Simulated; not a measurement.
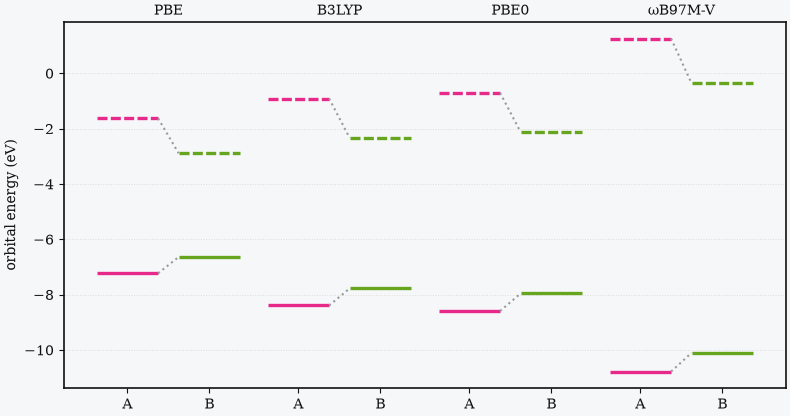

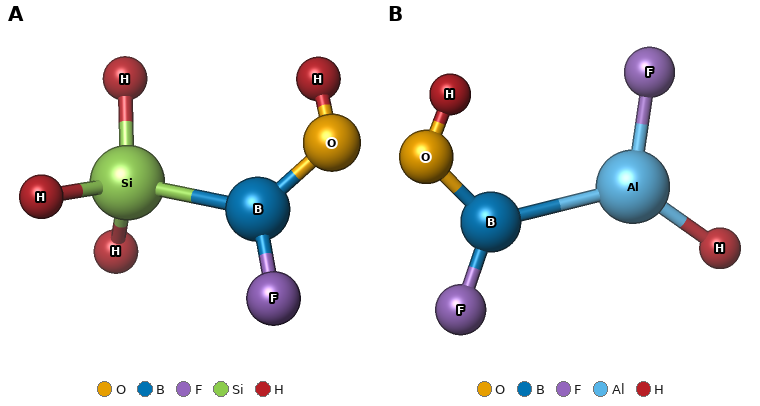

One change: A, BSiH₄OF (SMILES OB(F)[SiH3]), becomes B, AlBH₂OF₂ (SMILES O[B](F)[AlH][F]). SiH₃ on B is replaced by AlHF (bound through Al). HOMO (solid) and LUMO (dashed) computed in def2-TZVPP at PBE0-D4/def2-TZVP geometries, both minima by their frequencies, gas phase. Empty levels above zero depend strongly on the basis.

### What does the change do to HOMO and LUMO?

PBE: the HOMO rises by 0.59 eV, the LUMO falls by 1.26 eV, and the separation goes from 5.60 to 3.75 eV. B3LYP: the HOMO rises by 0.62 eV, the LUMO falls by 1.42 eV, and the separation goes from 7.48 to 5.44 eV. PBE0: the HOMO rises by 0.64 eV, the LUMO falls by 1.42 eV, and the separation goes from 7.88 to 5.83 eV. ωB97M-V: the HOMO rises by 0.68 eV, the LUMO falls by 1.62 eV, and the separation goes from 12.04 to 9.74 eV.

### Do the functionals agree on the effect?

They agree on the direction for both levels; the HOMO shift lies between 0.59 and 0.68 eV and the LUMO shift between −1.62 and −1.26 eV, while the separations themselves differ by up to 6.4 eV between functionals.

Known limits of this run: one conformer of each flexible molecule.
